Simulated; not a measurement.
## Single-point calculation of PtS2

- system: PtS2 (slab, 6 atoms in the cell)
- method: DFT, PBE, dispersion d3bj, plane waves, PAW, PAW set soft_1, Ueff = 40 eV on Pt d, no spin polarisation

Some settings of this run were made unusual or wrong on purpose. Figures and captions count atoms from 1; the log counts them from 0 in places.

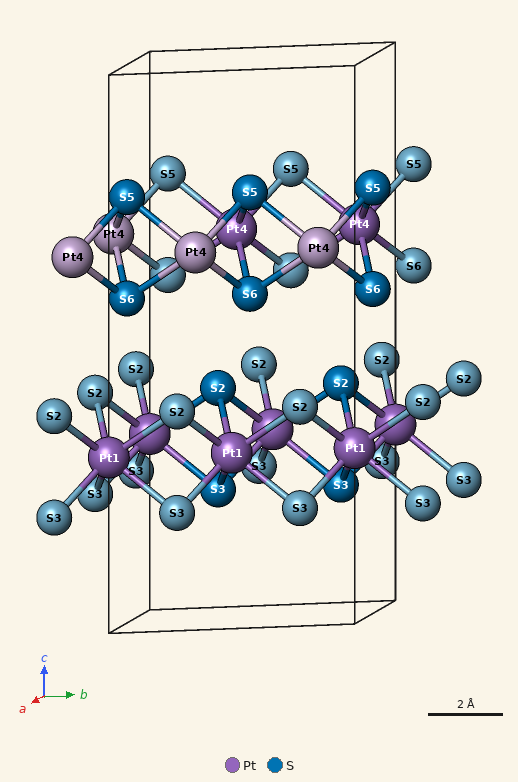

Fig. 1: The structure as given in the input (ball-and-stick view of the 1 × 2 repeat of the cell, with the vacuum cut short, seen slightly off an axis; neighbours outside the cell are drawn fainter; atoms are numbered from 1 in the order of the input). An atom can appear more than once, as a periodic image.

## The input
```yaml
crystal:
  lattice:
    - [3.4284635896, 0.0, 0.0]
    - [-1.7142317948, 2.9691365645, 0.0]
    - [0.0, 0.0, 23.1690059799]
  atoms:
    - { symbol: Pt, position: [0.0, 0.0, 0.2553951387] }
    - { symbol: S, position: [0.3333333333, 0.6666666667, 0.3165652854] }
    - { symbol: S, position: [0.3333333333, 0.6666666667, 0.194224992] }
    - { symbol: Pt, position: [1.2222222222, 0.7777777778, 0.5046290935] }
    - { symbol: S, position: [0.8888888889, 0.1111111111, 0.5657992402] }
    - { symbol: S, position: [0.8888888889, 0.1111111111, 0.4434589468] }
basis:
  ecutwfc: 420
kpoints:
  mp_grid: { grid: [12, 12, 1] }
hamiltonian:
  xc: pbe
  pseudopotentials: { kind: paw, paw: { folder: soft_1 } }
  dispersion: d3bj
  hubbard: { sites: [{ species: Pt, l: d, u_eff: 40.0 }] }
scf:
  occupations: { method: gaussian, width: 0.1 }
  max_iter: 100
output:
  forces: true
  eigenvalues: true
efield:
  axis: 3
  dipole_correction: true
  ramp_width: 0.04
```

Run on 1 thread of Arm Neoverse N1, 24 GiB of memory available, shared host.

Launched with:
```bash
dft run input.yaml --threads 1 --pin off --max-ram 3072MiB --backend cpu --events-out ev --progress --plain --runs-dir out
```

## What the program printed
```
Pt: projections on atomic orbitals take those of the free atom [Kr 4d10 4f14] 5s2 5p6 5d9 6s1, of charge +0.00 (hamiltonian.pseudopotentials.projection_atoms); the dataset's partial waves leave at most 9.1e-5 of an orbital's norm unspanned inside its sphere
S: projections on atomic orbitals take those of the free atom [Ne] 3s2 3p4, of charge +0.00 (hamiltonian.pseudopotentials.projection_atoms); the dataset's partial waves leave at most 1.5e-7 of an orbital's norm unspanned inside its sphere
Engine: dft, aarch64-unknown-linux-gnu
Pseudopotentials: kind: paw
Pseudopotential: Pt, paw, valence charge 18, recommended cutoff 420 eV (normal), [file]
Pseudopotential: S, paw, valence charge 6, recommended cutoff 420 eV (normal), [file]
Functional definition: PBE
  parameter kappa = 0.804
  parameter beta = 0.06672455060314922
  exchange = pbe_x(kappa = kappa, mu = beta*pi^2/3)
  correlation = pbe_c(beta = beta)
Crystal: 6 atoms, lattice volume = 235.851 Å³
Basis set: ecut = 420 eV, 4565 PW (Γ), exchange–correlation on 48×48×320 points (8 copies of the dense FFT grid, shifted against one another)
Bands: 36, of which v1, the nominal top of the filled ones, is band 30 counted from 1 (29 counted from 0)
Symmetry: 2 space group operations
k-points: 43 of 144 (time reversal used)
Non-local potential: Pt, projectors of the file, l = 0: 3, l = 1: 2, l = 2: 2, l = 3: 1
Non-local potential: S, projectors of the file, l = 0: 2, l = 1: 2, l = 2: 1
PAW form: soft (Blöchl's): semilocal exchange-correlation on the pseudo side does not see the compensation charge
PAW one-centre angular grid: Pt, 590 points (default); XC on 64 Gauss nodes
PAW one-centre angular grid: S, 110 points (default); XC on 64 Gauss nodes
Initial density: superposition of atomic densities (neutral atoms: chi_scale 0, normalization atom)
Initial wavefunctions: pseudopotential atomic-orbital guess
Functional: x = pbe(κ = 0.804, μ = 0.2195149727645171), c = pbe(β = 0.06672455060314922)
SCF iter   1: F=—  HF=-28637.003405 eV  |F-HF|=—  |Δ(HF+E_count)|=         —  Δρ=4.29e-2  dr2=1.03e1  ethr=3.10e-3  p=-0.000 e·Å  D=-3.78e-6 V/Å  ΔV_dip=0.00 eV  dr2_dipole=1.67e-6  V_vac-E_F(+/−)=6.66/6.66 eV  ⟨swp⟩=10.7  Hψ=8164  notcnv=0
efield: sawtooth ramp at fractional position 0.8600 (placed from the atoms, in the widest stretch of the axis that holds none; the zero of the levels goes with the place), width 0.0400; the density the first Hamiltonian is built on has a dipole p = -0.000 e·Å; the dipole correction subtracts the counter field D = -3.78e-6 V/Å, which shifts the + side's vacuum level by +0.00 eV against the − side's; the planar-averaged density in the ramp window peaks in size at 4.9e-6 e/Å³
preconditioner: auto → LDOS  [metal: Δε(μ)=0.018 eV  Ē_g=13.224 eV  σ=0.100 eV  W_gap=0.10  n_scr=34 (ndim 8)  ℏωp=16.0 eV  f_vac=0.491  D(μ)=4.03/eV (n_scr^D=12)  β→1.0]
SCF iter   2: F=—  HF=-28636.057462 eV  |F-HF|=—  |Δ(HF+E_count)|=   9.46e-1  Δρ=2.25e-2  dr2=9.64e-1  ethr=3.10e-3  p=0.000 e·Å  D=5.69e-5 V/Å  ΔV_dip=-0.00 eV  dr2_dipole=8.22e-5  V_vac-E_F(+/−)=6.05/6.05 eV  ⟨swp⟩=3.9  Hψ=3704  notcnv=0  defer=43
SCF iter   3: F=—  HF=-28635.832282 eV  |F-HF|=—  |Δ(HF+E_count)|=   2.25e-1  Δρ=6.04e-3  dr2=7.33e-2  ethr=1.61e-3  p=0.000 e·Å  D=4.69e-5 V/Å  ΔV_dip=-0.00 eV  dr2_dipole=2.48e-5  V_vac-E_F(+/−)=6.04/6.04 eV  ⟨swp⟩=2.0  Hψ=2977  notcnv=0  defer=43
SCF iter   4: F=—  HF=-28635.814347 eV  |F-HF|=—  |Δ(HF+E_count)|=   1.79e-2  Δρ=3.04e-3  dr2=1.32e-2  ethr=1.22e-4  p=0.000 e·Å  D=1.48e-5 V/Å  ΔV_dip=-0.00 eV  dr2_dipole=4.63e-9  V_vac-E_F(+/−)=5.99/5.99 eV  ⟨swp⟩=2.0  Hψ=2498  notcnv=0  defer=43
SCF iter   5: F=—  HF=-28635.812581 eV  |F-HF|=—  |Δ(HF+E_count)|=   1.77e-3  Δρ=1.14e-3  dr2=1.79e-3  ethr=2.20e-5  p=0.000 e·Å  D=9.08e-6 V/Å  ΔV_dip=-0.00 eV  dr2_dipole=5.53e-8  V_vac-E_F(+/−)=5.97/5.97 eV  ⟨swp⟩=2.4  Hψ=2183  notcnv=0  defer=42
SCF iter   6: F=—  HF=-28635.812543 eV  |F-HF|=—  |Δ(HF+E_count)|=   3.73e-5  Δρ=3.47e-4  dr2=2.15e-4  ethr=2.98e-6  p=-0.000 e·Å  D=-3.18e-6 V/Å  ΔV_dip=0.00 eV  dr2_dipole=3.34e-8  V_vac-E_F(+/−)=5.98/5.98 eV  ⟨swp⟩=2.1  Hψ=2159  notcnv=0  defer=42
SCF iter   7: F=—  HF=-28635.812594 eV  |F-HF|=—  |Δ(HF+E_count)|=   5.10e-5  Δρ=1.13e-4  dr2=2.44e-5  ethr=3.58e-7  p=-0.000 e·Å  D=-2.07e-6 V/Å  ΔV_dip=0.00 eV  dr2_dipole=5.59e-9  V_vac-E_F(+/−)=5.99/5.99 eV  ⟨swp⟩=2.1  Hψ=2185  notcnv=0  defer=42
SCF iter   8: F=—  HF=-28635.812469 eV  |F-HF|=—  |Δ(HF+E_count)|=   1.26e-4  Δρ=3.98e-5  dr2=4.29e-6  ethr=4.07e-8  p=-0.000 e·Å  D=-2.22e-6 V/Å  ΔV_dip=0.00 eV  dr2_dipole=1.86e-10  V_vac-E_F(+/−)=5.99/5.99 eV  ⟨swp⟩=2.0  Hψ=2145  notcnv=0  defer=42
SCF iter   9: F=—  HF=-28635.812470 eV  |F-HF|=—  |Δ(HF+E_count)|=   1.55e-6  Δρ=1.45e-5  dr2=2.38e-7  ethr=7.15e-9  p=-0.000 e·Å  D=-2.45e-6 V/Å  ΔV_dip=0.00 eV  dr2_dipole=2.82e-11  V_vac-E_F(+/−)=5.99/5.99 eV  ⟨swp⟩=2.1  Hψ=1898  notcnv=0  defer=42
SCF iter  10: F=-28635.812471 eV  HF=-28635.812471 eV  |F-HF|=1.68e-7  |Δ(HF+E_count)|=   6.94e-7  Δρ=4.73e-6  dr2=2.40e-8  ethr=1.67e-10  p=-0.000 e·Å  D=-2.17e-6 V/Å  ΔV_dip=0.00 eV  dr2_dipole=3.20e-13  V_vac-E_F(+/−)=5.99/5.99 eV  ⟨swp⟩=14.3  Hψ=8148  notcnv=0
SCF 1 converged in 10 iterations: F = -28635.812471 eV  dr2 = 2.40e-8
  greatest PAW one-centre occupation: 1.002 electrons in one spin orbital (limit 2), on the Pt atom at site 0 (counted from 0), in its partial waves of l = 1
```

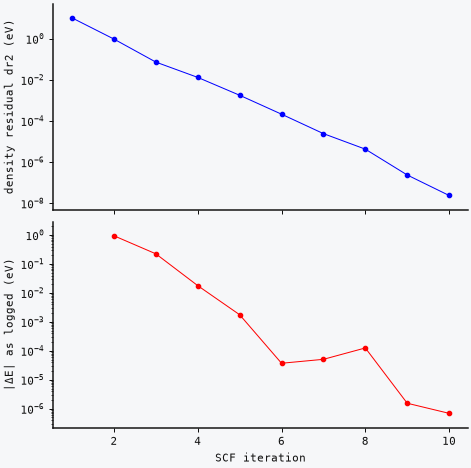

Fig. 2: Convergence of the self-consistent field: density residual dr2 and size of the energy change against the SCF iteration. The residual falls at every step.

```
SCF converged after 10 iterations
Free energy (F): -28635.812471 eV
Harris-Foulkes:  -28635.812471 eV  (|F-HF|=1.68e-7)
Internal energy: -28635.785559 eV  (E = F + TS)
E sigma→0 (E₀):  -28635.799015 eV
Entropy (-TS):   -0.026912 eV (-4.485 meV/atom)
Fermi energy:    1.038535 eV
Dipole field:    D = -0.000001 V/Å  (p = -0.000002 e·Å, saw-weighted, corrected)
Work function:   Φ+ = 5.9887 eV   Φ− = 5.9887 eV
Levels:          The Fermi level and band energies are counted from a zero that moves with the ramp; work functions are not
--- Per-component energies (eV) ---
  E_band       = -1300.134243
  E_kinetic    = 1656.498694
  E_local      = -43087.057113  (includes V_loc(G=0)·N_el)
  E_nonlocal   = 565.626858
  E_hartree    = 20749.404073
  E_xc         = -818.782758
  E_vxc        = -871.448736  (∫ρ·V_xc dr)
  E_hubbard    = 8.245874  (on-site DFT+U / exact-exchange correction)
  E_vhub       = -375.000013  (the Hubbard potential's part of the band-sum identity)
  E_paw        = -21412.695070  (= ΣΔE_a)
  E_vpaw       = -687.573086  (= ΣTr[D̂ρ^β])
  E_aug_tail   = 0.002326  (compensation charges beyond the density's cutoff)
  E_efield     = 0.000000  (sawtooth field / dipole correction)
  E_vefield    = 0.000000  (∫n·V_field dr)
  E_ewald      = 13704.988956
  E_disp       = -2.017398  (pairwise vdW)
  E_smearing   = -0.026912  (= −TS)
  E_closure    = 0.000000  (closes the sum)
  Σ components = -28635.812471   (vs F -28635.812471, Δ=0.00e0)
--- Forces (eV/Å), atoms counted from 1 ---
  atom   1  Pt    -0.04352035     0.02512649     0.26928603
  atom   2  S      0.06430660    -0.03712743     2.06963582
  atom   3  S      0.01704804    -0.00984269    -1.76424429
  atom   4  Pt     0.04352025    -0.02512643    -0.26928546
  atom   5  S     -0.01704802     0.00984268     1.76424480
  atom   6  S     -0.06430657     0.03712741    -2.06963481
  max |Σ_I F_I| component: 2.08e-6 eV/Å
--- Band table (eV; the first three rows and the last of 43) ---
  k-point 0: bands = ["-89.5094", "-89.5091", "-44.1836", "-44.1836", "-44.1083", "-44.1083", "-44.1071", "-44.1071", "-16.9095", "-16.9007", "-16.4263", "-16.4262", "-16.4234", "-16.4158", "-14.7081", "-14.7061", "-14.6840", "-14.6821", "-12.7236", "-12.5296", "-11.2932", "-11.0327", "-2.7187", "-1.8127", "-0.1478", "1.0202", "1.5576", "1.7215", "1.8067", "1.8450", "1.8552", "1.8629", "1.8640", "1.9473", "6.3389", "6.5416"]
  k-point 1: bands = ["-89.5089", "-89.5086", "-44.1836", "-44.1836", "-44.1123", "-44.1123", "-44.1084", "-44.1084", "-16.8498", "-16.8416", "-16.5427", "-16.5344", "-16.3209", "-16.3187", "-15.0893", "-15.0515", "-14.7070", "-14.7052", "-12.5490", "-12.3673", "-10.8557", "-10.6200", "-2.6815", "-1.8341", "-0.0726", "0.9062", "1.4742", "1.5200", "1.5432", "1.5576", "1.6926", "1.7478", "1.8343", "1.8463", "6.5298", "6.7083"]
  k-point 2: bands = ["-89.5080", "-89.5077", "-44.1831", "-44.1830", "-44.1232", "-44.1230", "-44.1113", "-44.1112", "-16.9814", "-16.9563", "-16.5454", "-16.5226", "-16.0241", "-16.0215", "-15.8296", "-15.7562", "-14.7223", "-14.7209", "-12.0937", "-11.9311", "-9.9810", "-9.7683", "-2.5824", "-1.9320", "0.0522", "0.4448", "0.7395", "0.8525", "0.8947", "1.3383", "1.4014", "1.5340", "1.8765", "1.9235", "6.9329", "7.0888"]
  k-point 42: bands = ["-89.5126", "-89.5125", "-44.1767", "-44.1767", "-44.1542", "-44.1541", "-44.1200", "-44.1200", "-18.0629", "-18.0460", "-17.3167", "-17.2456", "-15.5538", "-15.5261", "-14.7863", "-14.7780", "-14.5894", "-14.5873", "-9.9524", "-9.8314", "-7.7228", "-7.5168", "-3.1398", "-3.0011", "-1.6294", "-1.6082", "-1.2408", "-1.0922", "-0.0809", "0.1053", "1.5233", "2.0013", "2.2847", "2.3871", "6.3423", "7.3125"]
Occupation matrices written to [file]
```

## Outcome

```json
{"quantity": "outcome", "value": "converged"}
{"quantity": "electrons treated", "value": "60"}
{"quantity": "free energy", "value": "−28635.8125 eV"}
{"quantity": "Fermi energy", "value": "1.039 eV"}
{"quantity": "gap on the k-point mesh", "value": "none (metallic)"}
{"quantity": "largest force (length of the vector)", "value": "2.071 eV/Å"}
{"quantity": "wall time", "value": "56 s"}
{"quantity": "peak memory", "value": "0.66 GiB"}
```

This input holds a deliberate fault: an enormous or negative U (`hamiltonian.hubbard`). Such a U drives the occupations to unphysical values. The run converged all the same; its numbers are those of the faulty input and shouldn't be used.
